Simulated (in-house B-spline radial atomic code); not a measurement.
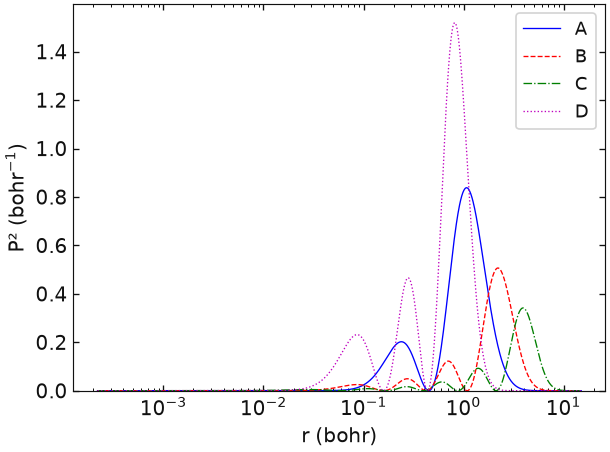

System: the protactinium ion Pa²⁺, configuration [Xe] 4f14 5d9 5f2 6s2 6p6 6d1 7p1 (high spin). All numbers are computed, not measured: scalar-relativistic (spin-free one-electron X2C) CAM-B3LYP, spin-polarised, spherical density, exact exchange averaged over the configuration, Fermi nucleus, basis-set limit (an in-house B-spline radial code). Radial functions and radii carry no picture-change correction.

The plot shows the radial probability densities P² of 7p up, 5d up, 5f up and 6d up.

> Which curve belongs to which orbital?

A is 5f up; B is 6d up; C is 7p up; D is 5d up. 5d up: outer maximum at 0.813 bohr, ⟨r⟩ = 0.900 bohr, 2 nodes, eigenvalue −122.1 eV; 5f up: outer maximum at 1.07 bohr, ⟨r⟩ = 1.37 bohr, 1 node, eigenvalue −26.5 eV; 6d up: outer maximum at 2.20 bohr, ⟨r⟩ = 2.57 bohr, 3 nodes, eigenvalue −20.2 eV; 7p up: outer maximum at 3.91 bohr, ⟨r⟩ = 4.25 bohr, 5 nodes, eigenvalue −13.4 eV.

The calculation behind this took 5.9 s (wall time) on one thread (processor not recorded).
